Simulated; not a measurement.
## Electronic structure of CH2FNaS in real space

The calculation's input:

```
crystal:
  periodic: [false, false, false]
  atoms:
    - symbol: C
      position_ang: [-1.826017, -2.657490, -0.415961]
    - symbol: F
      position_ang: [-2.959466, -3.396925, 0.194059]
    - symbol: Na
      position_ang: [-2.861248, -2.559340, 2.188232]
    - symbol: S
      position_ang: [-1.042685, -1.549660, 0.741599]
    - symbol: H
      position_ang: [-2.293748, -2.145421, -1.270596]
    - symbol: H
      position_ang: [-1.166209, -3.462987, -0.772632]
basis:
  gaussian:
    orbitals: def2-TZVPD
hamiltonian:
  xc: pbe0
output:
  forces: true
  orbitals: {seedname: orbitals}
```

Run with:

```sh
dft run input.yaml --threads 2 --pin off --max-ram 4350MiB --events-out events.jsonl --progress --plain --runs-dir runs
```

Geometry: B3LYP-D3(BJ)/def2-SVP.

These are results of an electronic-structure code, isolated molecule in a Gaussian basis; Kohn-Sham density functional theory, functional PBE0, not measurements.

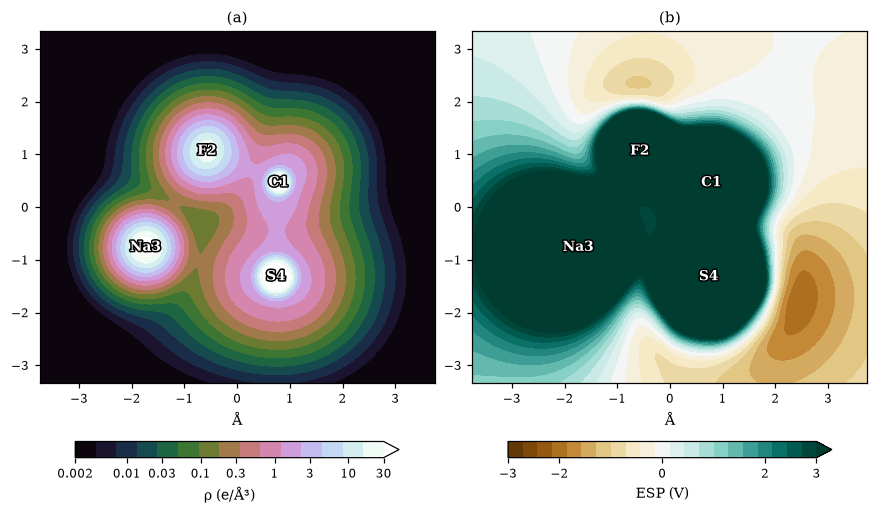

Figure 1. (a) total electron density; (b) molecular electrostatic potential on the plane of atoms C1, S4 and Na3.

Q: What does the map show?

A: The plane passes through C, F, Na and S nuclei.
C–F (1.48 Å): the density is about 1.6 e/Å³ at the midpoint, with its minimum of 1.3 e/Å³ about 0.5 Å from C.
C–S (1.78 Å): the density is about 1.3 e/Å³ at the midpoint.
Na–F (2.17 Å): ρ at the midpoint is about 0.2 e/Å³.
Na–S (2.53 Å): ρ is about 0.28 e/Å³ halfway.
C–Na (2.80 Å): ρ is about 0.15 e/Å³ halfway.
In this plane, outside the dense part of the molecule, the potential is most negative (−2.1 V) near S4.

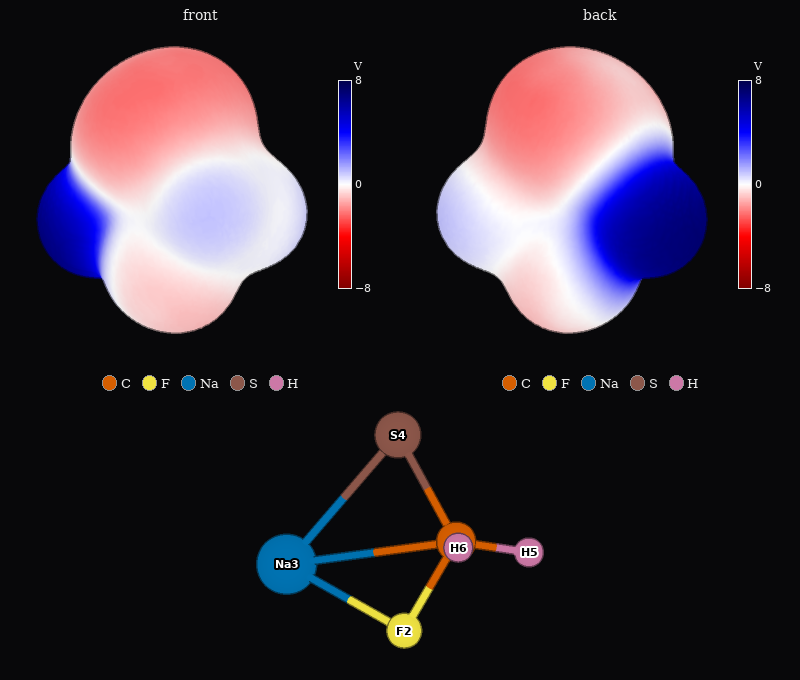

Figure 2. The molecular electrostatic potential painted on the density surface at 0.004 e/bohr³, seen from the front and from behind; red is negative and blue positive. The bare structure is drawn below in the same view.

Q: Where is the surface potential most negative and most positive?

A: The most negative region (about −2.2 V) lies over S4, the most positive (about +7.1 V) over Na3.

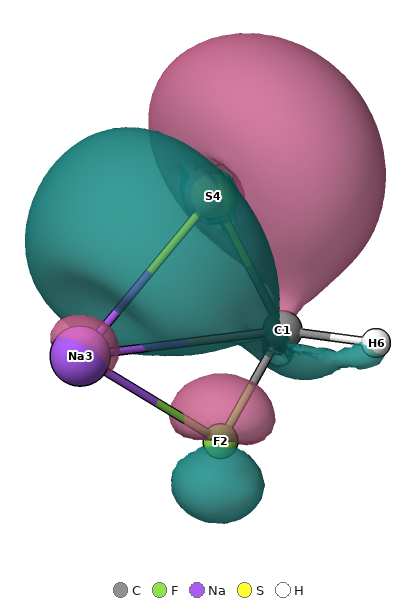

Figure 3. The HOMO−1 at ±0.08 Å⁻³ᐟ² (teal and pink are the two phases), seen at an oblique angle.

Q: What is the character of this orbital?

A: By Hirshfeld shares it lies mainly on S4 (about 80 %) and Na3 (about 10 %); largely a lone pair of S4. Its energy is −6.07 eV.

Cost: the run behind this (6 atoms in its input) took 18 s on 2 threads of AMD EPYC (Zen 3). The host was shared with other jobs. The program was a development build.
